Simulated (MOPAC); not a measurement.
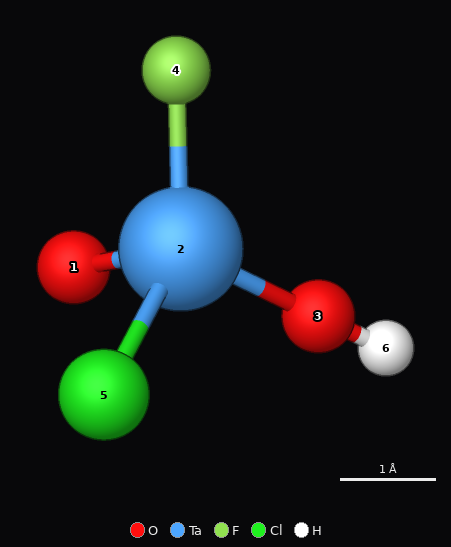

Figure 1. The structure (ball-and-stick view, seen at a tilt; atoms are numbered from 1 in the order of the input). Sticks mark near contacts.

Single-point calculation, with input and output: TaHClO₂F (charge +1)

TaHClO₂F, charge +1, multiplicity 2, computed with PM6-D3, unrestricted, dispersion D3 (MOPAC 23.2.5).

The geometry was optimised with PM6-D3.

**What the program printed**
```
MOPAC v23.2.5
PM6-D3 CALCULATION RESULTS

 *  PM6-D3     - CORRECT DISPERSION USING D3 METHOD
 *  DOUBLET    - SPIN STATE DEFINED AS A DOUBLET
 *
 *
 *
 *                 CHARGE ON SYSTEM = +1
 *
 *
 *
 *  1SCF       - DO 1 SCF AND THEN STOP
 *  THREADS=1  - MULTI-THREADING NOT USED
 *  AUX        - OUTPUT AUXILIARY INFORMATION
 *  DISP       - PRINT DISPERSION AND HYDROGEN BOND ENERGIES
PM6-D3 DOUBLET 1SCF CHARGE=1 DISP AUX(PRECISION=9) THREADS=1

   ATOM   CHEMICAL          X               Y               Z
  NUMBER   SYMBOL      (ANGSTROMS)     (ANGSTROMS)     (ANGSTROMS)

     1       O         -1.61583600  *  -0.27444300  *   0.58635100  *
     2      Ta         -0.29794800  *   0.02465800  *  -0.30165000  *
     3       O          0.98974900  *  -0.47983300  *   0.93392400  *
     4       F         -0.60750300  *  -1.17393900  *  -1.72518600  *
     5      Cl         -0.46848200  *   2.33571600  *  -0.38690600  *
     6       H          1.62633700  *  -0.71951900  *   1.51142500  *

          CARTESIAN COORDINATES

    NO.       ATOM           X           Y           Z

     1         O         -1.6158     -0.2744      0.5864
     2        Ta         -0.2979      0.0247     -0.3017
     3         O          0.9897     -0.4798      0.9339
     4         F         -0.6075     -1.1739     -1.7252
     5        Cl         -0.4685      2.3357     -0.3869
     6         H          1.6263     -0.7195      1.5114

           Empirical Formula: H O2 Ta F Cl  =     6 atoms

      MOLECULAR POINT GROUP   :   C1

 DOUBLET STATE CALCULATION

          UHF CALCULATION, NO. OF ALPHA ELECTRONS =   16
                           NO. OF BETA  ELECTRONS =   15

 -------------------------------------------------------------------------------
 PM6-D3 DOUBLET 1SCF CHARGE=1 DISP AUX(PRECISION=9) THREADS=1

     1SCF WAS SPECIFIED, SO BFGS WAS NOT USED
     SCF FIELD WAS ACHIEVED

                              PM6-D3 CALCULATION

          FINAL HEAT OF FORMATION =        -80.79221 KCAL/MOL =    -338.03462 KJ/MOL

          TOTAL ENERGY            =     -33443.60329 KCAL/MOL = ELECTRONIC ENERGY + CORE-CORE REPULSION
          ENERGY OF ATOMS         =      33363.85614 KCAL/MOL
                              SUM =        -79.74716 KCAL/MOL
          DISPERSION ENERGY       =         -1.04428 KCAL/MOL
          H-BOND ENERGY           =         -0.00078 KCAL/MOL
                              SUM =        -80.79221 KCAL/MOL = FINAL HEAT OF FORMATION

          TOTAL ENERGY            =      -1450.25190 EV
          ELECTRONIC ENERGY       =      -3455.92944 EV
          CORE-CORE REPULSION     =       2005.67754 EV
          COSMO AREA              =        122.00 SQUARE ANGSTROMS
          COSMO VOLUME            =        111.10 CUBIC ANGSTROMS

          IONIZATION POTENTIAL    =         15.491961 EV
          ALPHA SOMO LUMO (EV)    =        -15.759 -4.953
          BETA  SOMO LUMO (EV)    =        -15.492 -9.175
          NO. OF ALPHA ELECTRONS  =         16
          NO. OF BETA  ELECTRONS  =         15
          MOLECULAR WEIGHT        =        268.4060         POINT GROUP:  C1

          MOLECULAR DIMENSIONS (Angstroms)

            Atom       Atom       Distance
            H     6   Cl     5     4.16250
            F     4   Cl     5     3.24563
            O     1    F     4     1.96396

          SCF CALCULATIONS        =          1

          WALL-CLOCK TIME         =      0.047 SECONDS
          COMPUTATION TIME        =      0.046 SECONDS

   ATOM   CHEMICAL          X               Y               Z
  NUMBER   SYMBOL      (ANGSTROMS)     (ANGSTROMS)     (ANGSTROMS)

     1       O         -1.61583600  *  -0.27444300  *   0.58635100  *
     2      Ta         -0.29794800  *   0.02465800  *  -0.30165000  *
     3       O          0.98974900  *  -0.47983300  *   0.93392400  *
     4       F         -0.60750300  *  -1.17393900  *  -1.72518600  *
     5      Cl         -0.46848200  *   2.33571600  *  -0.38690600  *
     6       H          1.62633700  *  -0.71951900  *   1.51142500  *

                             CARTESIAN COORDINATES

   1    O       -1.615836000    -0.274443000     0.586351000
   2   Ta       -0.297948000     0.024658000    -0.301650000
   3    O        0.989749000    -0.479833000     0.933924000
   4    F       -0.607503000    -1.173939000    -1.725186000
   5   Cl       -0.468482000     2.335716000    -0.386906000
   6    H        1.626337000    -0.719519000     1.511425000

           Empirical Formula: H O2 Ta F Cl  =     6 atoms

      MOLECULAR POINT GROUP   :   C1

          ALPHA EIGENVALUES
 -41.70220 -35.40884 -33.05930 -31.92533 -22.37462 -21.59746 -21.18863 -19.85115
 -19.34988 -17.78588 -17.56625 -16.70530 -16.30596 -16.20584 -15.86794 -15.75895
  -4.95319  -1.86991  -1.72358  -1.46439  -0.52796   0.20471   2.54428  40.37166
  40.45447  40.47616  75.99312  76.24788  76.40002  77.31411  77.32151

           BETA EIGENVALUES
 -41.72688 -34.69235 -32.21817 -27.81706 -22.38194 -21.00934 -20.42278 -19.56077
 -19.02972 -17.14896 -16.24551 -15.98951 -15.94118 -15.71484 -15.49196  -9.17512
  -4.71520  -1.80985  -1.49411  -1.28060  -0.53685   0.33075   2.52820  40.04404
  40.15321  40.35379  77.28768  77.28878  77.45180  77.49159  77.53612

              NET ATOMIC CHARGES AND DIPOLE CONTRIBUTIONS

  ATOM NO.   TYPE          CHARGE      No. of ELECS.   s-Pop       p-Pop       d-Pop
    1          O           0.039580        5.9604     1.77302     4.18740
    2         Ta           1.210622        3.7894     0.75042     0.01153     3.02743
    3          O          -0.482908        6.4829     1.60356     4.87935
    4          F          -0.395511        7.3955     1.94705     5.44846
    5         Cl           0.295133        6.7049     1.98574     4.71570     0.00343
    6          H           0.333084        0.6669     0.66692
 DIPOLE           X         Y         Z       TOTAL
 POINT-CHG.     0.375     4.661     2.684     5.391
 HYBRID         0.496     0.018    -0.090     0.505
 SUM            0.871     4.679     2.595     5.421

          ATOMIC ORBITAL ELECTRON POPULATIONS

     Atom    s        px        py        pz      x^2-y^2     xz        z^2       yz        xy
    1  O   1.77302   1.38230   1.31098   1.49411
    2 Ta   0.75042   0.00547   0.00224   0.00382   0.59269   0.52510   0.64847   0.59711   0.66405
    3  O   1.60356   1.56754   1.69885   1.61296
    4  F   1.94705   1.87246   1.81161   1.76439
    5 Cl   1.98574   1.31891   1.73353   1.66326   0.00108   0.00018   0.00049   0.00072   0.00096
    6  H   0.66692

                    (SZ)    =    0.500000
                    (S**2)  =    0.773519

          ATOMIC ORBITAL SPIN POPULATIONS

    Atom   Total    s     px     py     pz   x^2-y^2  xz     z^2    yz     xy
         Atomic
    1  O  0.3602  0.014  0.068  0.237  0.041
    2 Ta -0.2067 -0.049  0.000  0.000  0.000 -0.025 -0.012 -0.020 -0.036 -0.065
    3  O -0.0201 -0.003 -0.006 -0.003 -0.008
    4  F -0.0144 -0.001 -0.009 -0.002 -0.003
    5 Cl  0.8817  0.003  0.607  0.018  0.255 -0.000 -0.000 -0.000 -0.000 -0.000
    6  H -0.0007 -0.001

 *                    *
 * JOB ENDED NORMALLY *
 *                    *

 TOTAL JOB TIME:             0.06 SECONDS

 == MOPAC DONE ==
```

The run was set up as follows.

**The input (calc.mop)**
```
PM6-D3 DOUBLET 1SCF CHARGE=1 DISP AUX(PRECISION=9) THREADS=1


O -1.615836 1 -0.274443 1 0.586351 1
Ta -0.297948 1 0.024658 1 -0.301650 1
O 0.989749 1 -0.479833 1 0.933924 1
F -0.607503 1 -1.173939 1 -1.725186 1
Cl -0.468482 1 2.335716 1 -0.386906 1
H 1.626337 1 -0.719519 1 1.511425 1
```

Launched with:
```bash
mopac calc.mop
```

**Summary**

| quantity | value |
| --- | --- |
| outcome | converged |
| total energy | −53.295774 hartree |
| dispersion energy | −0.001664 hartree |
| heat of formation | −80.79 kcal/mol |
| basis functions | 31 |
| ⟨S²⟩ | 0.774 |
| hardware | 1 thread of Arm Neoverse N1, 54 GiB of memory available, shared host |
| peak memory | 0.073 GiB |

**Remarks**

MOPAC's energies along a path are heats of formation.
